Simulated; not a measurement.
**CH₆BFSi: nudged elastic band**

The run: nudged elastic band of CH₆BFSi. Method and program: RKS BHLYP/def2-SVP.

It belongs to a series of runs on one base structure; here: band between the two ends. Figures and captions count atoms from 1; the log counts them from 0 in places.

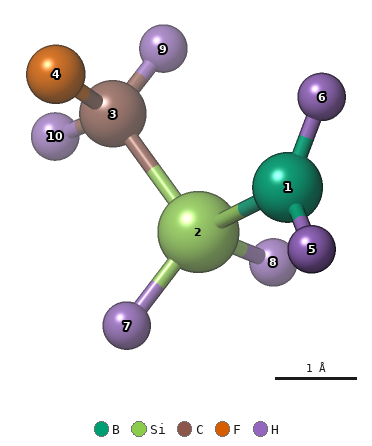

The starting structure (ball-and-stick view, seen at a tilt; atoms are numbered from 1 in the order of the input). Bond lengths as drawn: B–H 1.20 Å, B–Si 2.02 Å, C–F 1.38 Å, C–H 1.09 to 1.10 Å, C–Si 1.90 Å and H–Si 1.48 to 1.49 Å.

### Input file
```yaml
crystal:
  periodic: [false, false, false]
  atoms:
    - { symbol: B, position_ang: [-0.701643, 1.518414, -0.708065] }
    - { symbol: Si, position_ang: [0.130119, -0.318463, -0.698916] }
    - { symbol: C, position_ang: [0.404875, -0.896985, 1.090985] }
    - { symbol: F, position_ang: [1.108129, 0.088415, 1.758511] }
    - { symbol: H, position_ang: [-0.48563, 2.317621, -1.573997] }
    - { symbol: H, position_ang: [-1.478427, 1.827535, 0.151267] }
    - { symbol: H, position_ang: [1.418929, -0.387237, -1.430164] }
    - { symbol: H, position_ang: [-0.819609, -1.265205, -1.350045] }
    - { symbol: H, position_ang: [-0.548603, -1.052387, 1.607904] }
    - { symbol: H, position_ang: [0.971871, -1.831707, 1.152511] }
basis:
  gaussian: { orbitals: def2-SVP }
hamiltonian:
  xc: { name: BHLYP }
neb:
  order_check: false
  images: 5
  f_tol: 0.03
  max_iterations: 60
  initial_path: idpp
  final_atoms:
    - { symbol: B, position_ang: [-0.70236437, 1.51862468, -0.70863147] }
    - { symbol: Si, position_ang: [0.12814596, -0.31884841, -0.697873] }
    - { symbol: C, position_ang: [0.406222, -0.89715043, 1.09188697] }
    - { symbol: F, position_ang: [1.11309599, 0.08770628, 1.75615458] }
    - { symbol: H, position_ang: [-1.46833345, 1.83592374, 0.1568415] }
    - { symbol: H, position_ang: [-0.49652609, 2.3101461, -1.58390303] }
    - { symbol: H, position_ang: [1.41614609, -0.38748209, -1.43055377] }
    - { symbol: H, position_ang: [-0.82222393, -1.26538241, -1.34825055] }
    - { symbol: H, position_ang: [-0.54590967, -1.05089752, 1.6116705] }
    - { symbol: H, position_ang: [0.97175847, -1.83263894, 1.15264928] }
```

Hardware: 1 thread of Intel Xeon (Sapphire Rapids), 10 GiB of memory available, shared host.

Run as:
```bash
dft run input.yaml --threads 1 --pin off --max-ram 2048MiB --backend cpu --events-out ev --progress --plain --runs-dir out
```

### Output
```
Engine: dft, x86_64-unknown-linux-gnu
Functional definition: BHLYP
  parameter a = 0.5
  exchange = (1 - a)*b88_x + a*exact_x
  correlation = lyp_c
970 factors; integrals over basis functions are off by at most 3.1e-4 eV
mean field evaluation 1: about -12394.7058 eV, gradient 2.3e1 eV
mean field evaluation 2: about -12395.3826 eV, gradient 1.7e1 eV
mean field evaluation 4: about -12395.9320 eV, gradient 9.7e-1 eV
mean field evaluation 8: about -12395.9707 eV, gradient 1.2e-2 eV
mean field -12395.97073380 eV, -455.5435221763 hartree, gradient 2.4e-5 eV, S^2 0.000000; 0 other end points of the search recorded, 0 dependent functions left out
the calculation of the forces begins
reference -12395.97090264 eV, -455.5435283811 hartree; 20, 20 occupied and 70, 70 virtual orbitals, 970 factors
970 factors; integrals over basis functions are off by at most 3.2e-4 eV
mean field evaluation 16: about -12394.7051 eV, gradient 2.3e1 eV
mean field -12395.97074272 eV, -455.5435225043 hartree, gradient 2.4e-5 eV, S^2 0.000000; 0 other end points of the search recorded, 0 dependent functions left out
[... from here on the field's lines of each further geometry are left out, up to the last ...]
NEB iter   1: max|band force component| = 5.680e-1 eV/Å  barrier→ = 0.1283 eV  barrier← = 0.1283 eV  Δτ_max = 0.1453 Å  (176 SCF iters)
NEB iter   2: max|band force component| = 4.547e-1 eV/Å  barrier→ = 0.0489 eV  barrier← = 0.0489 eV  CI = image 3  Δτ_max = 0.0690 Å  (154 SCF iters)
NEB iter   3: max|band force component| = 1.832e-1 eV/Å  barrier→ = 0.0362 eV  barrier← = 0.0362 eV  CI = image 3  Δτ_max = 0.0390 Å  (155 SCF iters)
NEB iter   4: max|band force component| = 1.260e-1 eV/Å  barrier→ = 0.0326 eV  barrier← = 0.0326 eV  CI = image 3  Δτ_max = 0.0464 Å  (144 SCF iters)
NEB iter   5: max|band force component| = 3.855e-2 eV/Å  barrier→ = 0.0322 eV  barrier← = 0.0322 eV  CI = image 3  Δτ_max = 0.0359 Å  (144 SCF iters)
the calculation of the forces begins
reference -12395.96424069 eV, -455.5432835591 hartree; 20, 20 occupied and 70, 70 virtual orbitals, 970 factors
970 factors; integrals over basis functions are off by at most 3.6e-4 eV
mean field evaluation 352: about -12395.9381 eV, gradient 2.7e-5 eV
mean field -12395.93809720 eV, -455.5423228036 hartree, gradient 1.7e-5 eV, S^2 0.000000; 1 other end points of the search recorded, 0 dependent functions left out
the calculation of the forces begins
reference -12395.93826597 eV, -455.5423290058 hartree; 20, 20 occupied and 70, 70 virtual orbitals, 970 factors
NEB iter   6: max|band force component| = 2.801e-2 eV/Å  barrier→ = 0.0326 eV  barrier← = 0.0326 eV  CI = image 3  Δτ_max = 0.0000 Å  (266 SCF iters)
```

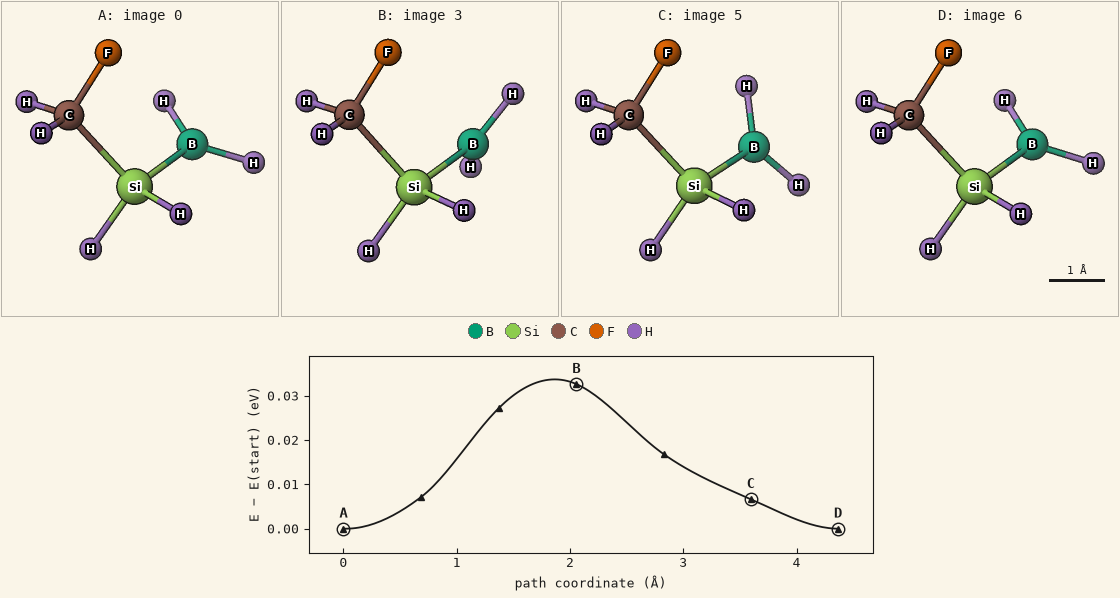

Images of the last band (counted from 0; ball-and-stick, seen at a tilt) above the energy along the path; the line is a cubic interpolation that uses the forces. The highest image is number 3, 0.033 eV above the start and 0.033 eV above the end (the climbing image); start and end have the same energy. The path is 4.36 Å long. The band converged in 6 iterations.

```
Total energy: -12395.93826597 eV, -455.5423290058 hartree
Atom 0 at    -0.902081     1.404201    -0.734007 Å, force     0.012546     0.013309    -0.028374 eV/Å
Atom 1 at    -0.083901    -0.439130    -0.648457 Å, force    -0.004693    -0.000060     0.007908 eV/Å
Atom 2 at     0.664937    -0.718485     1.083339 Å, force    -0.001253    -0.014557    -0.005391 eV/Å
Atom 3 at     1.504667     0.325956     1.398783 Å, force     0.003338     0.008090     0.000161 eV/Å
Atom 4 at    -0.199779     2.363660    -0.588670 Å, force    -0.003669    -0.007192     0.017751 eV/Å
Atom 5 at    -2.067366     1.595258    -0.936329 Å, force    -0.004235    -0.003049     0.001450 eV/Å
Atom 6 at     1.005094    -0.543359    -1.654596 Å, force    -0.004363     0.002331    -0.001238 eV/Å
Atom 7 at    -1.040262    -1.550640    -0.889950 Å, force    -0.000076    -0.001534     0.004029 eV/Å
Atom 8 at    -0.116072    -0.784081     1.849375 Å, force     0.001056    -0.000153     0.000117 eV/Å
Atom 9 at     1.234775    -1.653379     1.120502 Å, force     0.001351     0.002815     0.003587 eV/Å
Dipole moment:    -0.234779    -0.191288    -0.043817 e Å
this run last wrote the band of iteration 6 to [file]
```

### The last band as extended XYZ (Å, eV, eV/Å)
```
10
Properties=species:S:1:pos:R:3:forces:R:3 image=0 energy=-12395.97073
B    -0.7016    1.5184   -0.7081   -0.0057   0.0028   0.0053
Si    0.1301   -0.3185   -0.6989   -0.0010   0.0004  -0.0055
C     0.4049   -0.8970    1.0910    0.0020  -0.0009   0.0101
F     1.1081    0.0884    1.7585   -0.0009  -0.0034  -0.0039
H    -0.4856    2.3176   -1.5740   -0.0007  -0.0011   0.0016
H    -1.4784    1.8275    0.1513    0.0060  -0.0008  -0.0069
H     1.4189   -0.3872   -1.4302   -0.0003   0.0004   0.0008
H    -0.8196   -1.2652   -1.3500    0.0009   0.0006   0.0003
H    -0.5486   -1.0524    1.6079    0.0030  -0.0021  -0.0023
H     0.9719   -1.8317    1.1525   -0.0033   0.0040   0.0005
10
Properties=species:S:1:pos:R:3:forces:R:3 image=1 energy=-12395.96360
B    -0.7355    1.4655   -0.7034    0.0090  -0.0066   0.0003
Si    0.0596   -0.3901   -0.7310    0.0135   0.0090   0.0138
C     0.4743   -0.8114    1.0814   -0.0184  -0.0144  -0.0236
F     1.1498    0.2631    1.6294    0.0040   0.0134   0.0081
H    -0.2406    2.3980   -1.2672   -0.0064   0.0060  -0.0156
H    -1.7390    1.6642   -0.0786    0.0003  -0.0043   0.0141
H     1.2894   -0.5090   -1.5514    0.0028  -0.0071   0.0041
H    -0.9214   -1.3957   -1.2208   -0.0095   0.0038  -0.0057
H    -0.4374   -0.9806    1.6644    0.0006  -0.0038   0.0012
H     1.1008   -1.7040    1.1770    0.0041   0.0038   0.0032
10
Properties=species:S:1:pos:R:3:forces:R:3 image=2 energy=-12395.94355
B    -0.8165    1.4315   -0.7146    0.0188   0.0144   0.0017
Si   -0.0134   -0.4215   -0.7095    0.0127  -0.0084   0.0075
C     0.5643   -0.7558    1.0796   -0.0283  -0.0209  -0.0222
F     1.3197    0.3109    1.5180    0.0111   0.0237   0.0153
H    -0.1335    2.3932   -0.9202   -0.0039  -0.0026  -0.0157
H    -1.9754    1.6181   -0.4738   -0.0073  -0.0115   0.0175
H     1.1549   -0.5357   -1.6172    0.0025  -0.0027   0.0009
H    -0.9785   -1.4953   -1.0628   -0.0091   0.0052  -0.0041
H    -0.2901   -0.8786    1.7545    0.0008  -0.0041  -0.0023
H     1.1685   -1.6669    1.1461    0.0027   0.0071   0.0014
10
Properties=species:S:1:pos:R:3:forces:R:3 image=3 energy=-12395.93810
B    -0.9021    1.4042   -0.7340    0.0125   0.0133  -0.0284
Si   -0.0839   -0.4391   -0.6485   -0.0047  -0.0001   0.0079
C     0.6649   -0.7185    1.0833   -0.0013  -0.0146  -0.0054
F     1.5047    0.3260    1.3988    0.0033   0.0081   0.0002
H    -0.1998    2.3637   -0.5887   -0.0037  -0.0072   0.0178
H    -2.0674    1.5953   -0.9363   -0.0042  -0.0030   0.0014
H     1.0051   -0.5434   -1.6546   -0.0044   0.0023  -0.0012
H    -1.0403   -1.5506   -0.8900   -0.0001  -0.0015   0.0040
H    -0.1161   -0.7841    1.8494    0.0011  -0.0002   0.0001
H     1.2348   -1.6534    1.1205    0.0014   0.0028   0.0036
10
Properties=species:S:1:pos:R:3:forces:R:3 image=4 energy=-12395.95389
B    -0.9703    1.3758   -0.7458    0.0032  -0.0001   0.0062
Si   -0.1557   -0.4586   -0.5740    0.0185   0.0075  -0.0156
C     0.7729   -0.6835    1.0716   -0.0149  -0.0249  -0.0017
F     1.6517    0.3624    1.2440    0.0156   0.0154  -0.0010
H    -0.4547    2.3208   -0.2214   -0.0041   0.0015   0.0138
H    -1.9491    1.5731   -1.4073   -0.0058  -0.0002  -0.0172
H     0.8232   -0.5920   -1.6886   -0.0087  -0.0052   0.0096
H    -1.1340   -1.5712   -0.6906   -0.0102  -0.0002   0.0029
H     0.0810   -0.7031    1.9216    0.0033   0.0018  -0.0016
H     1.3351   -1.6236    1.0904    0.0032   0.0044   0.0045
10
Properties=species:S:1:pos:R:3:forces:R:3 image=5 energy=-12395.96407
B    -1.0285    1.3396   -0.7313    0.0002  -0.0034  -0.0006
Si   -0.1767   -0.4778   -0.5433    0.0049   0.0018  -0.0019
C     0.8758   -0.6309    1.0316   -0.0045  -0.0086   0.0000
F     1.7762    0.4142    1.0626    0.0063   0.0046  -0.0036
H    -0.8991    2.1997    0.0916   -0.0064   0.0015   0.0084
H    -1.7009    1.5887   -1.6918    0.0030   0.0016  -0.0061
H     0.6899   -0.7420   -1.7216   -0.0014  -0.0021   0.0028
H    -1.2233   -1.5363   -0.5001   -0.0039   0.0016   0.0007
H     0.2544   -0.5818    1.9331    0.0007   0.0016  -0.0014
H     1.4322   -1.5736    1.0692    0.0011   0.0014   0.0017
10
Properties=species:S:1:pos:R:3:forces:R:3 image=6 energy=-12395.97074
B    -0.7055    1.5164   -0.7103   -0.0034  -0.0023  -0.0016
Si    0.1266   -0.3204   -0.6975    0.0006  -0.0001   0.0018
C     0.4098   -0.8943    1.0929   -0.0006   0.0013   0.0000
F     1.1177    0.0927    1.7530   -0.0003  -0.0015   0.0004
H    -1.4694    1.8351    0.1565    0.0009   0.0003   0.0010
H    -0.5026    2.3061   -1.5879    0.0016   0.0016  -0.0007
H     1.4127   -0.3896   -1.4334    0.0000   0.0002   0.0000
H    -0.8247   -1.2692   -1.3432   -0.0003   0.0001   0.0005
H    -0.5408   -1.0476    1.6155    0.0011   0.0005  -0.0011
H     0.9763   -1.8292    1.1543    0.0003  -0.0001  -0.0003
```

### Results in brief

```tsv
quantity	value
outcome	converged
highest image above the start	0.033 eV
highest image above the end	0.033 eV
wall time	91 s
peak memory	0.27 GiB
```

### Notes

Whether the highest image is a saddle point, and of what order, was not checked.
